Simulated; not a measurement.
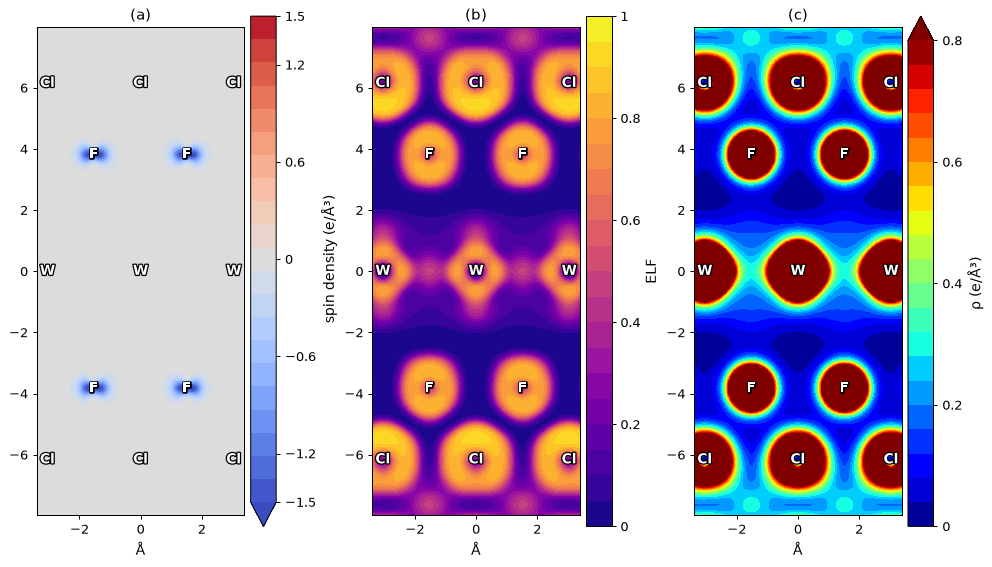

*WCl2F2. (a) spin density; (b) ELF; (c) valence charge density (pseudo) on the (100) plane of the conventional cell.*

Space group I4/mmm; a structure generated by program, which may or may not match a known phase; spin-polarised.

Level of theory: DFT PBE, scalar-relativistic, plane waves, PAW.

Input file:

```
crystal:
  lattice:
    - [-1.5222017957, 1.5222017957, 7.654809164]
    - [1.5222017957, -1.5222017957, 7.654809164]
    - [1.5222017957, 1.5222017957, -7.654809164]
  atoms:
    - { symbol: W, position: [0.0, 0.0, 0.0] }
    - { symbol: Cl, position: [0.4028471978, 0.4028471978, 0.0] }
    - { symbol: Cl, position: [0.5971528022, 0.5971528022, 0.0] }
    - { symbol: F, position: [0.75, 0.25, 0.5], spin: -0.73 }
    - { symbol: F, position: [0.25, 0.75, 0.5], spin: -0.73 }
basis:
  ecutwfc: 420
kpoints:
  mp_grid: { grid: [18, 18, 18] }
hamiltonian:
  xc: pbe
scf:
  occupations: { method: gaussian, width: 0.1 }
output:
  forces: true
  stress: true
  eigenvalues: true
  populations: true
  write_density: true
  write_potential: true
  elf: true
  volumetric_format: npy
magnetization:
  spin_polarized: true
relax:
  adjacent_minimum: "off"
  f_tol: 0.01
  max_steps: 80
  cell: { stress_tol: 0.05 }
```

Command:

```sh
dft run input.yaml --threads 1 --pin off --max-ram 2560MiB --backend cpu --events-out ev --progress --plain --runs-dir out
```

Below, planes, directions and counts refer to the conventional cell (a = 3.05 Å, b = 3.05 Å, c = 15.27 Å, α = 90.00°, β = 90.00°, γ = 90.00°).

The fields are those of the relaxed geometry.

Q: Read the bonding off the picture.

A:
- Atoms in the plane: W, Cl and F.
- Between the atoms the lowest density in this plane is 0.02 e/Å³.
- The features right at W lie inside the PAW spheres, where the map follows smoothed inner orbitals and isn't to be read closely.
- The largest spin moments sit on F: −0.7 μB (×4) in one cell of 10 atoms: parallel main moments (a ferromagnetic arrangement) in this solution. The cell of the calculation (5 atoms) carries 1.3 μB of net spin moment.

Timing: the PBE cell relaxation behind this (5 atoms in its input) took 15 min of wall time on one thread of Intel Xeon at 2.7 GHz, with a peak memory of 1.4 GiB. The host was shared, and the program was a development build.
